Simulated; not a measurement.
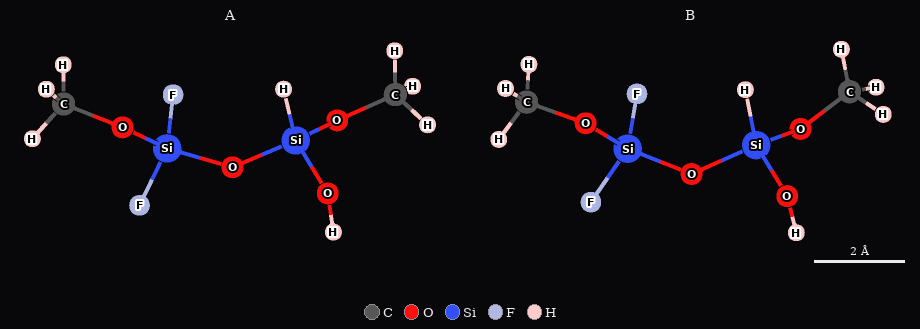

Two geometries of C$_{2}$H$_{8}$F$_{2}$O$_{4}$Si$_{2}$ (coarse preliminary run), drawn at one scale. One is the start of a relaxation, the other its converged end. Style: ball-and-stick. Shown at a tilt.

These are results of RKS PBE-D4/def2-SVP, not measurements. (force threshold 0.03 eV/Å; at most 200 steps)

### Which geometry has the lower energy?

Structure A is the relaxed one. The start comes from a force field. The largest move after the best rigid fit is that of an H atom, 0.35 Å. Largest moves by element: H 0.35 Å, F 0.25 Å, O 0.23 Å, Si 0.19 Å, C 0.17 Å. Near-neighbour distances that change, for instance: C–H 1.011 → 1.115 Å, C–H 1.067 → 1.112 Å, O–Si 1.684 → 1.643 Å, O–Si 1.627 → 1.665 Å. Bond angles that change, for instance: Si–O–C 116.0° → 124.4°, O–Si–O 111.4° → 104.0°, Si–O–Si 136.9° → 144.0°. After 9 accepted moves (11 points after the start) the energy has fallen by 12.5 kcal/mol. The largest force component goes from 4.1 to 0.015 eV/Å. The line search rejected the trial steps at points 2, 6 of the run, counted from 0. The forces were under the threshold at step 7 (counted from 0), but the run went on from there.

Run time: the run behind this (18 atoms in its input) took 31 s of wall time on one NVIDIA H100 GPU, with 4 threads (processor not recorded). The GPU was shared, and the program was a development build.
